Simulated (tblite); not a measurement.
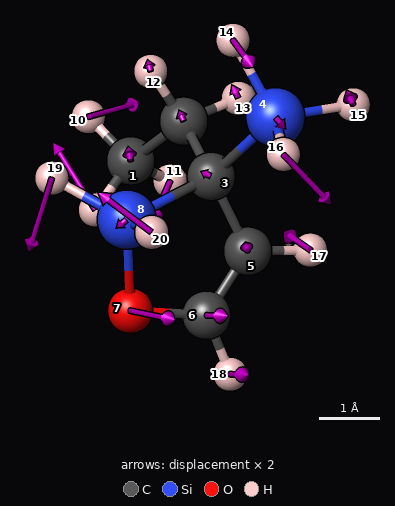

This is a relaxation of C₅H₁₂OSi₂. The starting structure is drawn; purple arrows show the displacements, magnified 2 times. The two geometries are superimposed by the best rigid fit.

A ball-and-stick model, seen from a free direction.

The calculation used tblite 0.8.0, GFN2-xTB geometry optimisation, gas phase. 

### What did the optimiser do to the structure, and how much energy did it gain?

The atom that moves furthest after the best rigid fit is an H atom (0.76 Å). Largest moves by element: H 0.76 Å, O 0.70 Å, C 0.31 Å, Si 0.14 Å. Among the contacts that change: O–Si 1.759 → 1.648 Å, C–Si 1.866 → 1.921 Å, C–C 1.487 → 1.533 Å, C–C 1.279 → 1.323 Å. Among the angles between lasting bonds that change: Si–C–C 114.2° → 106.3°, C–O–Si 105.2° → 112.1°, C–C–H 122.2° → 127.9°. Among other motions, torsion angles change about C–C by about 35°, C–Si by about 30°, O–Si by about 30°. Over 112 geometry steps the energy falls by 18.4 kcal/mol.

Cost: the GFN2-xTB geometry optimisation behind this (20 atoms in its input) needed 1.8 s of wall time on one thread of Arm Neoverse N1, with a peak memory of 0.18 GiB. The host was shared, so the time is rough.
